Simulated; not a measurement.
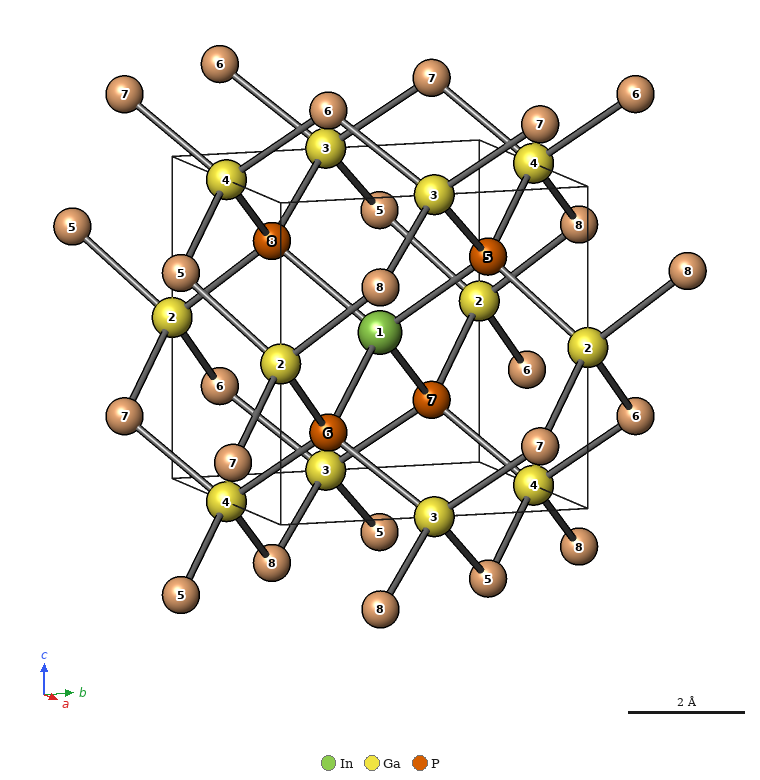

Figure 1. The input geometry (ball-and-stick view of the cell of the calculation, seen slightly off an axis; neighbours outside the cell are drawn fainter; atoms are numbered from 1 in the order of the input).

**Run report: InGa3P4, single-point calculation**

InGa3P4 (P-43m, 8 atoms in the cell), set up with DFT, PBE, plane waves, PAW.

The structure was made by a generator, so it may or may not be a known phase.

### Input
```yaml
crystal:
  lattice:
    - [5.6206963047, 0.0, 0.0]
    - [0.0, 5.6206963047, 0.0]
    - [0.0, 0.0, 5.6206963047]
  atoms:
    - { symbol: In, position: [0.5, 0.5, 0.5] }
    - { symbol: Ga, position: [0.0, 0.0, 0.5] }
    - { symbol: Ga, position: [0.0, 0.5, 0.0] }
    - { symbol: Ga, position: [0.5, 0.0, 0.0] }
    - { symbol: P, position: [0.7599855675, 0.7599855675, 0.7599855675] }
    - { symbol: P, position: [0.7599855675, 0.2400144325, 0.2400144325] }
    - { symbol: P, position: [0.2400144325, 0.7599855675, 0.2400144325] }
    - { symbol: P, position: [0.2400144325, 0.2400144325, 0.7599855675] }
basis:
  ecutwfc: 420
kpoints:
  mp_grid: { grid: [0, 6, 6] }
hamiltonian:
  xc: pbe
scf:
  occupations: { method: fixed }
  max_iter: 75
output:
  forces: true
  eigenvalues: true
  stress: true
```

Hardware: 4 threads of Arm Neoverse V2, 24 GiB of memory available, shared host.

Launched with:
```bash
dft run input.yaml --threads 4 --pin off --max-ram 8192MiB --backend cpu --events-out ev --progress --plain --runs-dir out
```

### The program's output
```
Error: invalid value for `kpoints.mp_grid.grid`: each dimension must be in 1..=255
```

### What the run reported

- outcome: refused by the program
- space group (tolerance 0.01 Å): P-43m (215)

### Diagnosis

The input was spoiled on purpose: a mesh with a zero or a mesh and a spacing (`kpoints.mp_grid.grid`). The program refused the input: “invalid value for `kpoints.mp_grid.grid`: each dimension must be in 1..=255”

The run behind this (8 atoms in its input) lasted 0.06 s of wall time on 4 threads of Arm Neoverse V2. The machine was shared, and the program was a development build.
